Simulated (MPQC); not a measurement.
**singlet SF−: a chain of runs**

Aim: a series of 13 runs (UPBE0/3-21G, UPBE0/6-31G, UPBE0/6-31+G*, UPBE0/6-31++G**, UPBE0/6-311++G**, UPBE0/6-311++G(2d,2p), UPBE0/6-311++G(3df,3pd)) of FS. 

The calculation is run with MPQC 2.3.1.

8 further runs of the same task are left out: 8 set aside as unsound or not needed.

**1. The molecule**

SF− has 2 atoms, charge -1, and is taken as a singlet. As SMILES of the parent species, `F[S]`. Geometry: relaxed at PBE0-D4/def2-TZVP. That shape belongs to the parent species and isn't relaxed for this state.

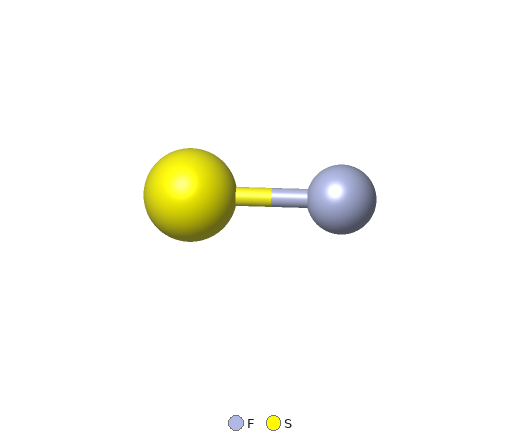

Viewed from a chosen angle; fluorine light blue, sulfur yellow.

**2. The energy at UPBE0/3-21G (run 1)**

Contents of mol.in:

```
molecule<Molecule>: (
  symmetry = c1
  unit = angstrom
  { atoms geometry } = {
    F  [ 0.000000     0.000000     0.016120 ]
    S  [ 0.000000     0.000000     1.610410 ]
  }
)
basis<GaussianBasisSet>: (
  name = "3-21G"
  molecule = $:molecule
  basisdir = "."
  puream = yes
)
mpqc: (
  checkpoint = no
  savestate = no
  restart = no
  do_energy = yes
  do_gradient = no
  optimize = no
  mole<UKS>: (
    molecule = $:molecule
    basis = $:basis
    total_charge = -1
    multiplicity = 1
    memory = 1000000000
    print_evals = yes
    print_npa = yes
    maxiter = 70
    value_accuracy = 1e-08
    functional<SumDenFunctional>: (
      a0 = 0.25
      coefs = [ 0.75 1 ]
      funcs: [ <PBEXFunctional>: () <PBECFunctional>: () ]
    )
    integrator<RadialAngularIntegrator>: ( grid = fine )
    guess_wavefunction<UHF>: (
      molecule = $:molecule
      total_charge = -1
      multiplicity = 1
      memory = 1000000000
      value_accuracy = 1e-3
      basis<GaussianBasisSet>: (
        name = "MINI (Huzinaga)"
        molecule = $:molecule
      )
    )
  )
)
```

The basis set 3-21G is read from a file made from the Basis Set Exchange's data (not shown).

Command:

```bash
$ mpqc mol.in > mol.out
```

Output, cut to the lines that bear on the results:

```text
MPQC: Massively Parallel Quantum Chemistry
[...]
      USCF::init: total charge = -1
[...]
      iter     1 energy = -493.9913870610 delta = 7.28827e-01
[...]
  Integrated electron density error = 0.001085171664
  iter     1 energy = -495.0493307409 delta = 3.85725e-01
  Integrated electron density error = 0.000978957376
  iter     2 energy = -495.2343484848 delta = 4.45696e-02
[...]
  Integrated electron density error = 0.000021662098
  iter    16 energy = -495.2425688397 delta = 1.26966e-06
  Integrated electron density error = 0.000021662102
  iter    17 energy = -495.2425688402 delta = 3.38734e-07
  Integrated electron density error = 0.000021662102
  iter    18 energy = -495.2425688402 delta = 9.30510e-08
  Integrated electron density error = 0.000021662103
  iter    19 energy = -495.2425688403 delta = 1.30744e-08
[...]
  <S^2>      = -0.000000
  total scf energy = -495.2425688403
Value of the MolecularEnergy: -495.2425688403
[...]
        symmetry = c1
[...]
        nbasis = 22
[...]
      nalpha = 13
      nbeta = 13
[...]
```

Run time: 1.5 s. Hardware: 1 thread of Arm Neoverse V2, shared host.

**3. Doublet neutral SF: a single-point energy at UPBE0/6-31G (run 2)**

mol.in: that of step 2 with these lines changed.

```diff
@@ -9,3 +9,3 @@
 basis<GaussianBasisSet>: (
-  name = "3-21G"
+  name = "6-31G"
   molecule = $:molecule
@@ -24,4 +24,4 @@
     basis = $:basis
-    total_charge = -1
-    multiplicity = 1
+    total_charge = 0
+    multiplicity = 2
     memory = 1000000000
@@ -39,4 +39,4 @@
       molecule = $:molecule
-      total_charge = -1
-      multiplicity = 1
+      total_charge = 0
+      multiplicity = 2
       memory = 1000000000
```

The basis set 6-31G is read from a file made from the Basis Set Exchange's data (not shown).

Command:

```bash
$ mpqc mol.in > mol.out
```

Output, cut to the lines that bear on the results:

```text
MPQC: Massively Parallel Quantum Chemistry
[...]
      USCF::init: total charge = 0
[...]
      iter     1 energy = -493.9089024089 delta = 6.97630e-01
[...]
  Integrated electron density error = -0.000119685029
  iter     1 energy = -497.5198641786 delta = 3.87007e-01
  Integrated electron density error = 0.000240579310
  iter     2 energy = -497.6354183354 delta = 3.15271e-02
[...]
  Integrated electron density error = 0.000002903431
  iter    22 energy = -497.6472978143 delta = 7.13809e-08
  Integrated electron density error = 0.000002903432
  iter    23 energy = -497.6472978143 delta = 2.91133e-08
  Integrated electron density error = 0.000002903432
  iter    24 energy = -497.6472978143 delta = 1.56846e-08
  Integrated electron density error = 0.000002903431
  iter    25 energy = -497.6472978143 delta = 1.84318e-08
[...]
  <S^2>      = 0.750965
  total scf energy = -497.6472978143
Value of the MolecularEnergy: -497.6472978143
[...]
        symmetry = c1
[...]
        nbasis = 22
[...]
      nalpha = 13
      nbeta = 12
[...]
```

It took 2.2 s on 1 thread of Arm Neoverse V2, shared host.

Runs 3 to 9 aren't shown in full; the table further down has their settings and results.

**4. Doublet neutral SF: a single-point energy at UPBE0/6-311++G(2d,2p) (run 10)**

mol.in: that of step 3 with these lines changed.

```diff
@@ -9,3 +9,3 @@
 basis<GaussianBasisSet>: (
-  name = "6-31G"
+  name = "6-311++G(2d,2p)"
   molecule = $:molecule
```

The basis set 6-311++G(2d,2p) is read from a file made from the Basis Set Exchange's data (not shown).

Command:

```bash
$ mpqc mol.in > mol.out
```

Output, cut to the lines that bear on the results:

```text
MPQC: Massively Parallel Quantum Chemistry
[...]
      USCF::init: total charge = 0
[...]
      iter     1 energy = -493.9089024089 delta = 6.97630e-01
[...]
  Integrated electron density error = 0.000284570478
  iter     1 energy = -497.3213936071 delta = 9.74129e-02
  Integrated electron density error = 0.001502287162
  iter     2 energy = -497.7475475705 delta = 1.31389e-02
[...]
  Integrated electron density error = -0.000001747611
  iter    16 energy = -497.7667492736 delta = 9.23225e-08
  Integrated electron density error = -0.000001747607
  iter    17 energy = -497.7667492736 delta = 4.51347e-08
  Integrated electron density error = -0.000001747602
  iter    18 energy = -497.7667492736 delta = 3.44316e-08
  Integrated electron density error = -0.000001747600
  iter    19 energy = -497.7667492736 delta = 2.04866e-08
[...]
  <S^2>      = 0.754283
  total scf energy = -497.7667492736
Value of the MolecularEnergy: -497.7667492736
[...]
        symmetry = c1
[...]
        nbasis = 62
[...]
      nalpha = 13
      nbeta = 12
[...]
```

Wall time 10 s (1 thread of Arm Neoverse V2, shared host).

Runs 11 to 12 aren't shown in full; the table further down has their settings and results.

**5. A single-point energy at UPBE0/6-311++G(3df,3pd) (run 13)**

mol.in: that of step 4 with these lines changed.

```diff
@@ -9,3 +9,3 @@
 basis<GaussianBasisSet>: (
-  name = "6-311++G(2d,2p)"
+  name = "6-311++G(3df,3pd)"
   molecule = $:molecule
@@ -24,4 +24,4 @@
     basis = $:basis
-    total_charge = 0
-    multiplicity = 2
+    total_charge = -1
+    multiplicity = 1
     memory = 1000000000
@@ -39,4 +39,4 @@
       molecule = $:molecule
-      total_charge = 0
-      multiplicity = 2
+      total_charge = -1
+      multiplicity = 1
       memory = 1000000000
```

The basis set 6-311++G(3df,3pd) is read from a file made from the Basis Set Exchange's data (not shown).

Command:

```bash
$ mpqc mol.in > mol.out
```

Output, cut to the lines that bear on the results:

```text
MPQC: Massively Parallel Quantum Chemistry
[...]
      USCF::init: total charge = -1
[...]
      iter     1 energy = -493.9913870610 delta = 7.28827e-01
[...]
  Integrated electron density error = 0.000236411311
  iter     1 energy = -497.3679321113 delta = 7.24124e-02
  Integrated electron density error = 0.002220184426
  iter     2 energy = -497.8259834948 delta = 1.26661e-02
[...]
  Integrated electron density error = -0.000002897635
  iter    23 energy = -497.8491727992 delta = 1.18443e-07
  Integrated electron density error = -0.000002897627
  iter    24 energy = -497.8491727992 delta = 5.09033e-08
  Integrated electron density error = -0.000002897623
  iter    25 energy = -497.8491727992 delta = 2.89032e-08
  Integrated electron density error = -0.000002897621
  iter    26 energy = -497.8491727992 delta = 1.22404e-08
[...]
  <S^2>      = -0.000000
  total scf energy = -497.8491727992
Value of the MolecularEnergy: -497.8491727992
[...]
        symmetry = c1
[...]
        nbasis = 86
[...]
      nalpha = 13
      nbeta = 13
[...]
```

It took 28 s on 1 thread of Arm Neoverse V2, shared host; peak memory 0.51 GiB.

**6. The series**

```tsv
run	level	partner	energy (Eh)	wall time
1	UPBE0/3-21G	anion	-495.242569	1.5 s
2	UPBE0/6-31G	base	-497.647298	2.2 s
3	UPBE0/6-31G	anion	-497.709915	1.7 s
4	UPBE0/6-31+G* (spherical functions)	base	-497.707418	5.1 s
5	UPBE0/6-31+G* (spherical functions)	anion	-497.783135	5.7 s
6	UPBE0/6-31++G** (spherical functions)	base	-497.707418	5.1 s
7	UPBE0/6-31++G** (spherical functions)	anion	-497.783135	5.7 s
8	UPBE0/6-311++G**	base	-497.757877	7.2 s
9	UPBE0/6-311++G**	anion	-497.835016	9 s
10	UPBE0/6-311++G(2d,2p)	base	-497.766749	10 s
11	UPBE0/6-311++G(2d,2p)	anion	-497.841142	15 s
12	UPBE0/6-311++G(3df,3pd)	base	-497.776508	26 s
13	UPBE0/6-311++G(3df,3pd)	anion	-497.849173	28 s
```

**7. Summary of results**

| quantity | value |
| --- | --- |
| run 13, UPBE0/6-311++G(3df,3pd): total energy | -497.84917 Eh |
| vertical electron affinity (to the singlet anion), UPBE0/6-31G | 1.704 eV |
| vertical electron affinity (to the singlet anion), UPBE0/6-31+G* | 2.060 eV |
| vertical electron affinity (to the singlet anion), UPBE0/6-31++G** | 2.060 eV |
| vertical electron affinity (to the singlet anion), UPBE0/6-311++G** | 2.099 eV |
| vertical electron affinity (to the singlet anion), UPBE0/6-311++G(2d,2p) | 2.024 eV |
| vertical electron affinity (to the singlet anion), UPBE0/6-311++G(3df,3pd) | 1.977 eV |

What this shows: At UPBE0/6-31G: at fixed nuclei the extra electron is bound by 1.70 eV (39 kcal/mol). At UPBE0/6-31+G*: at fixed nuclei the extra electron is bound by 2.06 eV (199 kJ/mol). At UPBE0/6-31++G**: at fixed nuclei the extra electron is bound by 2.06 eV (199 kJ/mol). At UPBE0/6-311++G**: at fixed nuclei the extra electron is bound by 2.10 eV (203 kJ/mol). At UPBE0/6-311++G(2d,2p): at fixed nuclei the extra electron is bound by 2.02 eV (47 kcal/mol). At UPBE0/6-311++G(3df,3pd): at fixed nuclei the extra electron is bound by 1.98 eV (191 kJ/mol). All runs together took 2 min, the longest 28 s.
